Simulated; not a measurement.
**HNCO (isocyanic acid) at 6 levels**

We compute a comparison of 6 runs (B2PLYP/STO-3G, UPBE0/STO-3G, MP2/STO-3G, CCSDT(Q)/STO-3G, CCSDTQ/STO-3G, CCSD/STO-3G) of HNCO (isocyanic acid). 

The results are computed with an electronic-structure code.

62 further runs of the same task are left out: 2 that didn't finish, 60 set aside as unsound or not needed.

**1. The molecule**

HNCO: 4 atoms, total charge 0, spin state singlet. SMILES: `N=C=O`. The C2–N1 distance was set to 3.021 Å, away from the relaxed value. At this shape a bond of the SMILES string is far longer than usual.

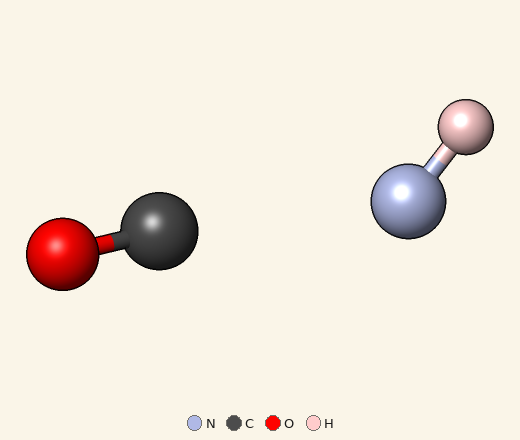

Viewed from a chosen angle; nitrogen light blue, carbon dark grey, oxygen red, hydrogen pink.

**2. The energy at B2PLYP/STO-3G (run 1)**

File job.yaml:

```yaml
crystal:
  periodic: [false, false, false]
  atoms:
    - {symbol: N, position_ang: [1.955990, -1.218223, -1.126119]}
    - {symbol: C, position_ang: [-0.462300, 0.160800, 0.046400]}
    - {symbol: O, position_ang: [-1.461800, 0.645200, 0.383400]}
    - {symbol: H, position_ang: [2.869990, -1.242623, -0.710719]}
basis:
  gaussian: {orbitals: STO-3G}
hamiltonian: {xc: {name: B2PLYP}}
correlation: {frozen_orbitals: {C: 1, H: 0, "N": 1, O: 1}}
accuracy: high
```

Started as:

```sh
$ dft run job.yaml --threads 1 --pin off --max-ram 2610MiB --events-out events.jsonl --progress --plain --runs-dir runs
```

Standard output:

```text
Warning: RAYON_NUM_THREADS=1 ignored (pool sized by the plan → 1); use --threads N
Functional definition: B2PLYP
  name "B2PLYP"
  parameter a = 0.53
  parameter c = 0.27
  exchange = (1 - a)*b88_x + a*exact_x
  correlation = (1 - c)*lyp_c + c*(mp2_os + mp2_ss)
246 factors; integrals over basis functions are off by at most 2.1e-8 eV
mean field evaluation 1: about -4513.6805 eV, gradient 1.3e1 eV
mean field evaluation 2: about -4513.6702 eV, gradient 1.3e1 eV
mean field evaluation 4: about -4514.2875 eV, gradient 1.0e0 eV
mean field evaluation 8: about -4514.2920 eV, gradient 8.1e-3 eV
mean field evaluation 16: about -4514.2921 eV, gradient 1.2e-4 eV
mean field evaluation 32: about -4514.2822 eV, gradient 1.3e-1 eV
mean field -4514.29213460 eV, -165.8971760494 hartree, gradient 7.4e-8 eV, S^2 0.000000; 2 other end points of the search recorded, 0 dependent functions left out; unrestricted orbitals would lower it
3 core orbitals not correlated: weight in the atoms' cores, before any rotation towards them, 1.000 or more for the frozen orbitals, at most 0.000 for the correlated occupied ones
reference -4514.29214987 eV, -165.8971766108 hartree; 8, 8 occupied and 5, 5 virtual orbitals, 246 factors
second order -6.02453194 eV of doubles, -0.00000000 eV of singles
Total energy: -4515.91877350 eV, -165.9569539264 hartree
```

Wall time 1.5 s (1 thread of Arm Neoverse V1, shared host).

**3. The energy at UPBE0/STO-3G (run 2)**

File in.yaml:

```yaml
crystal:
  periodic: [false, false, false]
  atoms:
    - {symbol: "N", position_ang: [1.955990, -1.218223, -1.126119]}
    - {symbol: C, position_ang: [-0.462300, 0.160800, 0.046400]}
    - {symbol: O, position_ang: [-1.461800, 0.645200, 0.383400]}
    - {symbol: H, position_ang: [2.869990, -1.242623, -0.710719]}
basis:
  gaussian: {orbitals: STO-3G}
hamiltonian: {xc: {name: PBE0}}
magnetization: {spin_polarized: true, initial_magnetization: 0}
accuracy: high
```

Started as:

```sh
$ dft run in.yaml --threads 1 --pin off --max-ram 2610MiB --events-out events.jsonl --progress --plain --runs-dir runs
```

Standard output:

```text
Warning: RAYON_NUM_THREADS=1 ignored (pool sized by the plan → 1); use --threads N
Functional definition: PBE0
  name "PBE0"
  parameter a = 0.25
  parameter kappa = 0.804
  parameter beta = 0.06672455060314922
  exchange = (1 - a)*pbe_x(kappa = kappa, mu = beta*pi^2/3) + a*exact_x
  correlation = pbe_c(beta = beta)
246 factors; integrals over basis functions are off by at most 2.1e-8 eV
mean field evaluation 1: about -4516.5201 eV, gradient 5.9e0 eV
mean field evaluation 2: about -4516.6538 eV, gradient 6.3e0 eV
mean field evaluation 4: about -4516.8420 eV, gradient 3.6e-1 eV
mean field evaluation 8: about -4516.8140 eV, gradient 2.6e-3 eV
mean field evaluation 16: about -4516.8140 eV, gradient 5.8e-5 eV
mean field evaluation 32: about -4516.8162 eV, gradient 8.6e-2 eV
mean field -4518.95230372 eV, -166.0684341060 hartree, gradient 5.2e-8 eV, S^2 0.999760; 5 other end points of the search recorded, 0 dependent functions left out
reference -4518.95230485 eV, -166.0684341474 hartree; 11, 11 occupied and 5, 5 virtual orbitals, 246 factors
Total energy: -4518.95230485 eV, -166.0684341474 hartree
```

It took 4.8 s on 1 thread of Arm Neoverse V1, shared host; peak memory 0.11 GiB.

Runs 3 to 5 aren't shown in full; the table further down has their settings and results.

**4. A single-point energy at CCSD/STO-3G (run 6)**

File molecule.yaml:

```yaml
crystal:
  periodic: [false, false, false]
  atoms:
    - {symbol: N, position_ang: [1.955990, -1.218223, -1.126119]}
    - {symbol: C, position_ang: [-0.462300, 0.160800, 0.046400]}
    - {symbol: O, position_ang: [-1.461800, 0.645200, 0.383400]}
    - {symbol: H, position_ang: [2.869990, -1.242623, -0.710719]}
basis:
  gaussian: {orbitals: STO-3G}
correlation: {method: ccsd, frozen_orbitals: {C: 1, H: 0, "N": 1, O: 1}}
accuracy: high
scf: {omitted_lower_state_checks: [cluster_reference, increment]}
```

Started as:

```sh
$ dft run molecule.yaml --threads 1 --pin off --max-ram 2610MiB --events-out events.jsonl --progress --plain --runs-dir runs
```

Standard output:

```text
Warning: RAYON_NUM_THREADS=1 ignored (pool sized by the plan → 1); use --threads N
[... 12 lines left out ...]
3 core orbitals not correlated: weight in the atoms' cores, before any rotation towards them, 1.000 or more for the frozen orbitals, at most 0.000 for the correlated occupied ones
[... 67 lines left out ...]
WARN: these amplitudes may be one of several solutions (largest doubles amplitude 0.89, level shift 0.00 eV)
Total energy: -4504.82658517 eV, -165.5493235239 hartree
Checks for a lower state left out: cluster_reference, increment
```

It took 0.2 s on 1 thread of Arm Neoverse V1, shared host.

**5. Overview of the runs**

| run | level | frozen core orbitals | energy (Eh) | wall time |
| --- | --- | --- | --- | --- |
| 1 | B2PLYP/STO-3G | 3 | -165.956954 | 1.5 s |
| 2 | UPBE0/STO-3G | – | -166.068434 | 4.8 s |
| 3 | MP2/STO-3G | 3 | -165.516147 | 0.14 s |
| 4 | CCSDT(Q)/STO-3G | 3 | -165.558384 | 0.64 s |
| 5 | CCSDTQ/STO-3G | 3 | -165.558524 | 29 s |
| 6 | CCSD/STO-3G | 3 | -165.549324 | 0.2 s |

**6. Summary of results**

| quantity | value |
| --- | --- |
| run 6: total energy | -165.54932 Eh |
| run 6: correlation energy (3 core orbitals frozen) | -194.0 mEh |
| run 6: T1 diagnostic | 0.019 |

In words: Totals of different functionals can't be ranked against each other. In runs 1, 3, 4, 5, 6 the log says that unrestricted orbitals would lower the reference, so the values rest on an unstable closed-shell determinant (other closed-shell runs at this shape may share the fault). In runs 1, 2, 3, 4, 5, 6 the basis is minimal, so the values are rough. In runs 1, 3, 6 a closed-shell determinant meets a far-stretched bond, which it describes badly. Spin contamination of the reference: run 2 ⟨S²⟩ = 1.00. Where it is this large, the reference is a mixture of spin states, and values that rest on it are in doubt. All runs together took 36 s, the longest 29 s.
